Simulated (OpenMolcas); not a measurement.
# Run report: SiO$_{2}$ (charge +1), single-point calculation (part 1 of 3)

- system: SiO$_{2}$, charge +1, multiplicity 2
- method: ROMP2/cc-pVTZ, ROHF (OpenMolcas 26.06)

The geometry is that of the parent species in another charge or spin state. The geometry comes from this level: PBE0-D4/def2-TZVP.

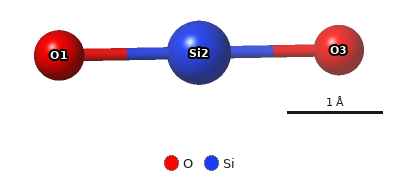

Figure 1. The structure as given in the input (ball-and-stick view, seen at a tilt; atoms are numbered from 1 in the order of the input). Bond lengths as drawn: O–Si 1.51 Å.

## Summary

- outcome: converged
- total energy: −438.831686 hartree
- SCF energy: −438.301098 hartree
- correlation energy: −0.530589 hartree
- basis functions: 94
- hardware: 1 thread of Intel Xeon @ 2.90GHz (Ice Lake), 64 GiB of memory available, shared host
- wall time: 32 s
- peak memory: 0.52 GiB

## Input
```
>>> EXPORT MOLCAS_PRINT=2

&GATEWAY
  BASLIB = $CurrDir
  COORD
  3
  angstrom
  O        0.697730       1.229600       0.518760
  Si      -0.000010       0.000000       0.000000
  O       -0.697730      -1.229610      -0.518760
  BASIS = cc-pVTZ
  GROUP = NoSym

&SEWARD

&SCF
  UHF
  CHARGE = 1
  SPIN = 2
  THRESHOLDS = 1e-10 1e-07 1e-07 1e-05
  PRORBITALS = 1 1

&RASSCF
  FILEORB = $Project.UnaOrb
  SPIN = 2
  NACTEL = 1 0 0
  INACTIVE = 14
  RAS2 = 1
  OUTORBITALS = Canonical
  ORBLISTING = Nothing

&CASPT2
  IPEA = 0.0
  FROZEN = 7
```

Launched with:
```bash
export MOLCAS_MEM=1860
pymolcas job.inp > job.log
```

## Output
```
--- Start Module: gateway ---

                                              &GATEWAY

                       available to each process: 1.9 GB of memory, 1 thread

 Basis Set     1 Label: O.CC-PVTZ
 Basis set is read from library:.
 basistype.tbl is not found

 Basis Set     2 Label: SI.CC-PVTZ
 Basis set is read from library:.
 basistype.tbl is not found

 Basis Set     3 Label: O.CC-PVTZ
 Basis set is read from library:.
 basistype.tbl is not found

++    Symmetry information:
      ---------------------

                    Character Table for C1

                             E
                    a        1  x, y, xy, Rz, z, xz, Ry, yz, Rx, I
--

++    Basis set information:
      ----------------------

      Basis set label: O.CC-PVTZ.........

      Electronic valence basis set:
      ------------------
      Associated Effective Charge   8.000000 au
      Associated Actual Charge      8.000000 au
      Nuclear Model: Point charge

      Shell  nPrim  nBasis  Cartesian Spherical Contaminant
         s      10       4        X
         p       5       3        X
         d       2       2                 X
         f       1       1                 X

      Basis set label: SI.CC-PVTZ.........

      Electronic valence basis set:
      ------------------
      Associated Effective Charge  14.000000 au
      Associated Actual Charge     14.000000 au
      Nuclear Model: Point charge

      Shell  nPrim  nBasis  Cartesian Spherical Contaminant
         s      15       5        X
         p       9       4        X
         d       2       2                 X
         f       1       1                 X

      Basis set label: O.CC-PVTZ.........

      Electronic valence basis set:
      ------------------
      Associated Effective Charge   8.000000 au
      Associated Actual Charge      8.000000 au
      Nuclear Model: Point charge

      Shell  nPrim  nBasis  Cartesian Spherical Contaminant
         s      10       4        X
         p       5       3        X
         d       2       2                 X
         f       1       1                 X
--

++    Molecular structure info:
      -------------------------

                    ************************************************
                    **** Cartesian Coordinates / bohr, angstrom ****
                    ************************************************

     Center  Label                x              y              z                     x              y              z
        1      O1               1.318519       2.323607       0.980314              0.697730       1.229600       0.518760
        2      SI2             -0.000019       0.000000       0.000000             -0.000010       0.000000       0.000000
        3      O3              -1.318519      -2.323626      -0.980314             -0.697730      -1.229610      -0.518760

                    ***************************************
                    *    InterNuclear Distances / bohr    *
                    ***************************************

               1 O1            2 SI2           3 O3
    1 O1       0.000000
    2 SI2      2.845823        0.000000
    3 O3       5.691644        2.845821        0.000000

                    *******************************************
                    *    InterNuclear Distances / angstrom    *
                    *******************************************

               1 O1            2 SI2           3 O3
    1 O1       0.000000
    2 SI2      1.505945        0.000000
    3 O3       3.011888        1.505944        0.000000

                    **************************************
                    *    Valence Bond Angles / degree    *
                    **************************************
                          Atom centers                 Phi
                      1 O1       2 SI2      3 O3       180.00
--

            Nuclear Potential Energy             89.95643893 au

--- Stop Module: gateway /rc=_RC_ALL_IS_WELL_ ---

--- Start Module: seward ---

                                              &SEWARD

                       available to each process: 1.9 GB of memory, 1 thread

               SEWARD will generate:
                  Multipole Moment integrals up to order  2
                  Kinetic Energy integrals
                  Nuclear Attraction integrals (point charge)
                  One-Electron Hamiltonian integrals
                  Velocity integrals
                  Orbital angular momentum around ( -0.0000  -0.0000   0.0000 )
                  Velocity quadrupole around ( -0.0000  -0.0000   0.0000 )
                  Two-Electron Repulsion integrals

                   Integrals are discarded if absolute value <: 1.00E-14
                   Integral cutoff threshold is set to       <: 1.00E-16

            Nuclear Potential Energy             89.95643893 au

      Basis set specifications :
      Symmetry species         a
      Basis functions           94

--- Stop Module: seward /rc=_RC_ALL_IS_WELL_ ---
--- Module seward spent 2 seconds ---

--- Start Module: scf ---

                                                &SCF

                       available to each process: 1.9 GB of memory, 1 thread

++    Input section:
      --------------

      Header of the integral files:

      Cartesian coordinates in angstrom:
      -----------------------------------------------------
      No.  Label        X            Y            Z
      -----------------------------------------------------
       1   O1         0.69773000   1.22960000   0.51876000
       2   SI2       -0.00001000   0.00000000   0.00000000
       3   O3        -0.69773000  -1.22961000  -0.51876000
      -----------------------------------------------------
      Nuclear repulsion energy =   89.95643893
--

++    Orbital specifications:
      -----------------------

      Symmetry species               1
                                     a
      Frozen orbitals                0
      Start temperature = 0.500
      End temperature   = 0.010
      Temperature Factor= 0.460
      Deleted orbitals               0
      Total number of orbitals      94
      Number of basis functions     94
--

      Molecular charge                           1.000

++    Optimization specifications:
      ----------------------------

      SCF Algorithm: Conventional USCF
      D(i)-D(i-1) density differences are used
      Number of density matrices in core                 5
      Maximum number of NDDO SCF iterations            400
      Maximum number of HF SCF iterations              400
      Threshold for SCF energy change             1.00E-10
      Threshold for density matrix                1.00E-07
      Threshold for Fock matrix                   1.00E-07
      Threshold for linear dependence             1.00E-09
      Threshold at which DIIS is turned on        1.50E-01
      Maximum depth in the DIIS procedure                5
      Maximum depth in the BFGS Hessian update          30
      Threshold at which QNR/C2DIIS is turned on  7.50E-02
      Threshold for Norm(delta) (QNR/C2DIIS)      1.00E-05
      All orbitals punched on: UHFORB
--

      Input vectors read from INPORB
      Orbital file label: *Guess orbitals

++ Convergence information
                               UHF SCF        iterations: Energy and convergence statistics

Iter     Tot. SCF        One-elec.       Two-elec.     Energy      Max Dij or  Max Fij      DNorm      TNorm      AccCon     Time
         Energy          Energy          Energy        Change      Delta Norm                                                in Sec.
   1  -434.963099998  -770.106778104   245.187239180   0.00E+00    1.69E-01*   1.37E+00*    8.75E+00   1.47E+02   None         0.
   2  -436.442477620  -774.087969823   247.689053276  -1.48E+00*   1.33E-01*   9.86E-02*    6.05E+00   1.48E+02   EDIIS        0.
   3  -437.761979201  -776.656758389   248.938340261  -1.32E+00*   9.42E-02*   3.65E-02*    3.32E+00   1.48E+02   EDIIS        0.
   4  -438.111224611  -776.787924536   248.720260998  -3.49E-01*   7.13E-02*   2.47E-02*    9.95E-01   1.48E+02   EDIIS        0.
   5  -438.164375437  -776.804855043   248.684040679  -5.32E-02*   4.46E-02*   1.57E-02*    5.69E-01   1.48E+02   EDIIS        0.
   6  -438.173990284  -776.934254698   248.803825488  -9.61E-03*   5.47E-02*   1.70E-02*    2.57E-01   1.48E+02   EDIIS        0.
   7  -438.176395247  -776.824104655   248.691270482  -2.40E-03*   2.56E-02*   9.80E-03*    1.65E-01   1.48E+02   EDIIS        0.
   8  -438.177719806  -776.906219785   248.772061052  -1.32E-03*   2.96E-02*   9.17E-03*    1.28E-01   1.48E+02   EDIIS        0.
   9  -438.178473343  -776.834891820   248.699979550  -7.54E-04*   1.46E-02*   5.63E-03*    9.17E-02   1.48E+02   EDIIS        0.
  10  -438.178966828  -776.885505124   248.750099370  -4.93E-04*   2.04E-02*   6.31E-03*    7.66E-02   1.48E+02   EDIIS        0.
  11  -438.274969355  -776.846452062   248.615043780  -9.60E-02*   1.65E-01*   4.88E-02*    8.74E-01   1.48E+02   EDIIS        0.
  12  -438.291779748  -776.986245384   248.738026710  -1.68E-02*   1.17E-01*   3.46E-02*    3.79E-01   1.48E+02   EDIIS        0.
  13  -438.298581033  -776.955784460   248.700764501  -6.80E-03*   6.94E-02*   2.05E-02*    2.62E-01   1.48E+02   EDIIS        0.

       Fermi aufbau procedure completed!
      nOcc(alpha)=   15
      nOcc(beta) =   14

  14  -438.301483703  -777.000087890   248.742165260  -2.90E-03*   1.39E-02*   4.01E-02*    1.78E-01   1.48E+02   c2DIIS       0.
  15  -438.303550138  -776.958854402   248.698865337  -2.07E-03*   2.33E-02*   3.19E-03*    9.07E-02   1.48E+02   QNRc2DIIS    0.
  16  -438.303609107  -777.038933547   248.778885513  -5.90E-05*   9.49E-03*   2.31E-03*    5.53E-02   1.48E+02   QNRc2DIIS    0.
  17  -438.303655835  -777.006958980   248.746864218  -4.67E-05*   5.55E-03*   5.10E-04*    2.24E-02   1.48E+02   QNRc2DIIS    0.
  18  -438.303659174  -777.005654374   248.745556274  -3.34E-06*   7.95E-04*   1.87E-04*    1.20E-02   1.48E+02   QNRc2DIIS    0.
  19  -438.303659424  -777.006106356   248.746008005  -2.50E-07*   9.10E-04*   1.23E-04*    1.61E-03   1.48E+02   QNRc2DIIS    0.
  20  -438.303659520  -777.006322762   248.746224315  -9.56E-08*   1.06E-04*   1.27E-05*    1.57E-03   1.48E+02   QNRc2DIIS    0.
  21  -438.303659523  -777.006356789   248.746258339  -3.14E-09*   1.00E-04*   6.72E-06*    2.28E-04   1.48E+02   QNRc2DIIS    0.
  22  -438.303659524  -777.006341758   248.746243307  -1.33E-09*   2.03E-05*   3.14E-06*    2.46E-04   1.48E+02   QNRc2DIIS    0.
  23  -438.303659524  -777.006347097   248.746248646  -1.11E-10*   4.46E-05*   2.63E-06*    4.77E-05   1.48E+02   QNRc2DIIS    0.
  24  -438.303659525  -777.006339626   248.746241175  -1.26E-10*   3.05E-06    3.48E-07*    9.28E-05   1.48E+02   QNRc2DIIS    0.
  25  -438.303659525  -777.006346605   248.746248154  -2.05E-12    1.04E-06    3.60E-07*    6.25E-06   1.48E+02   QNRc2DIIS    0.
  26  -438.303659525  -777.006346240   248.746247789  -1.14E-13    1.50E-06    3.63E-07*    1.64E-06   1.48E+02   QNRc2DIIS    0.
  27  -438.303659525  -777.006346074   248.746247623  -9.09E-13    7.68E-07    3.64E-07*    2.53E-06   1.48E+02   QNRc2DIIS    0.
  28  -438.303659525  -777.006345949   248.746247498   4.55E-13*   4.60E-07    3.66E-07*    1.55E-06   1.48E+02   QNRc2DIIS    0.
  29  -438.303659525  -777.006345908   248.746247457  -4.55E-13    1.13E-06    3.66E-07*    7.63E-07   1.48E+02   QNRc2DIIS    0.
  30  -438.303659525  -777.006345618   248.746247167  -2.27E-13    8.07E-07    3.68E-07*    1.60E-06   1.48E+02   QNRc2DIIS    0.
  31  -438.303659525  -777.006345647   248.746247196  -5.68E-13    7.72E-07    3.69E-07*    1.09E-06   1.48E+02   QNRc2DIIS    0.
  32  -438.303659525  -777.006345660   248.746247208  -5.68E-13    6.99E-07    3.70E-07*    1.03E-06   1.48E+02   QNRc2DIIS    0.
  33  -438.303659525  -777.006345684   248.746247233  -4.55E-13    7.60E-07    3.71E-07*    9.53E-07   1.48E+02   QNRc2DIIS    0.
  34  -438.303659525  -777.006345695   248.746247243  -4.55E-13    8.34E-07    3.72E-07*    1.01E-06   1.48E+02   QNRc2DIIS    0.
  35  -438.303659525  -777.006345701   248.746247250  -4.55E-13    7.77E-07    3.74E-07*    1.11E-06   1.48E+02   QNRc2DIIS    0.
  36  -438.303659525  -777.006345701   248.746247250  -1.14E-13    7.72E-07    3.75E-07*    1.03E-06   1.48E+02   QNRc2DIIS    0.
  37  -438.303659525  -777.006345702   248.746247251  -3.41E-13    7.72E-07    3.76E-07*    1.02E-06   1.48E+02   QNRc2DIIS    0.
  38  -438.303659525  -777.006345705   248.746247254  -1.48E-12    7.88E-07    3.77E-07*    1.02E-06   1.48E+02   QNRc2DIIS    0.
  39  -438.303659525  -777.006345707   248.746247256   4.55E-13*   7.94E-07    3.78E-07*    1.04E-06   1.48E+02   QNRc2DIIS    0.
  40  -438.303659525  -777.006345709   248.746247258  -6.82E-13    3.02E-04*   3.79E-07*    1.05E-06   1.48E+02   QNRc2DIIS    0.
  41  -438.303659525  -777.006345584   248.746247133   7.11E-11*   1.10E-07    8.00E-09     3.98E-04   1.48E+02   QNRc2DIIS    0.
  42  -438.303659525  -777.006345738   248.746247287   4.55E-13*   3.22E-08    4.92E-09     1.73E-07   1.48E+02   QNRc2DIIS    0.
  43  -438.303659525  -777.006345729   248.746247278  -5.68E-13    2.12E-08    4.44E-09     4.47E-08   1.48E+02   QNRc2DIIS    0.

       Convergence after  43 Iterations
--
```
